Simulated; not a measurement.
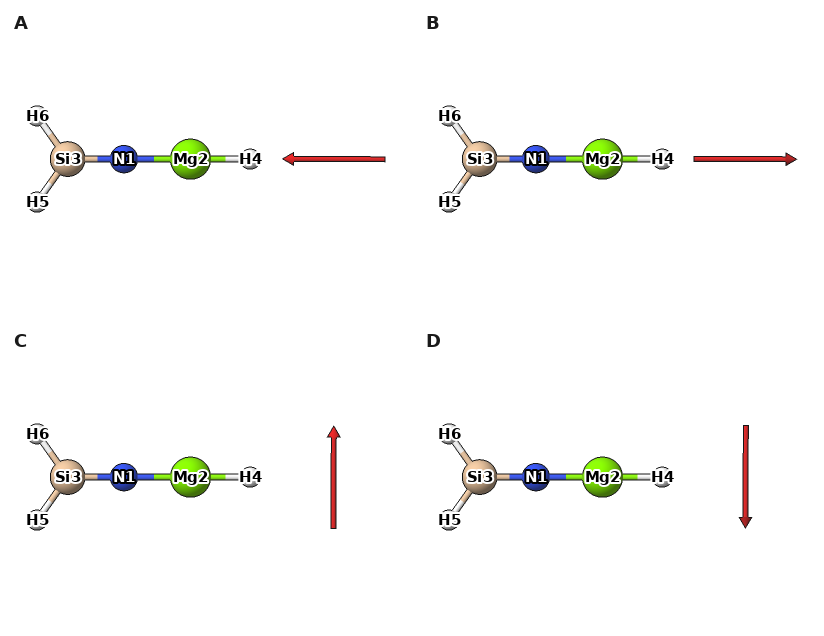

The same molecule four times, each with an arrow. The computed structure is the end point of a PBE-D4/def2-SVP optimisation. No frequency run is at hand to confirm it as a minimum. Method: RKS PBE-D4/def2-SVP.

> Which arrow points along the dipole moment, from the negative to the positive end?

A. The dipole moment is 1.20 D; it points from the side of H4 to the side of H5, H6 (the outermost atoms at the two ends).

Timing: the run behind this (6 atoms in its input) needed 30 s of wall time on 2 threads of Intel Xeon Platinum 8259CL. The host was shared, and the program was a development build.
